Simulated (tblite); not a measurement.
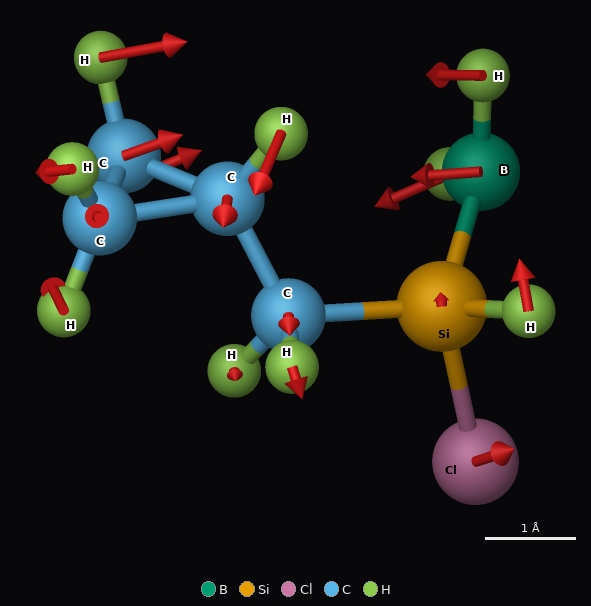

A relaxation of C$_{4}$H$_{10}$BClSi. The starting structure is drawn; red arrows show the displacements, at their true length. The two geometries are superimposed by the best rigid fit.

The picture is a ball-and-stick view, seen at a tilt.

All numbers below come from GFN2-xTB geometry optimisation, gas phase in tblite 0.8.0. 

> Which element moves most?

Hydrogen: up to 1.28 Å, against 0.86 Å for boron.

> Describe the change and its energy.

Over 137 geometry steps the energy falls by 0.757 eV. The atom that moves furthest after the best rigid fit is an H atom (1.28 Å). By element the largest moves are H 1.28 Å, B 0.86 Å, C 0.75 Å, Cl 0.67 Å, Si 0.16 Å. Near-neighbour distances that change, for instance: C–Si 1.825 → 1.926 Å, Cl–Si 2.113 → 2.055 Å, C–H 1.133 → 1.079 Å, C–H 1.141 → 1.091 Å. Bond angles that change, for instance: B–Si–H 108.5° → 119.6°, C–C–C 111.1° → 120.3°, B–Si–C 116.8° → 108.2°. Among other motions, torsion angles change about C–C by about 40°, C–Si by about 25°. The run took 0.93 s on 1 thread of Arm Neoverse V2, with other jobs on the host.
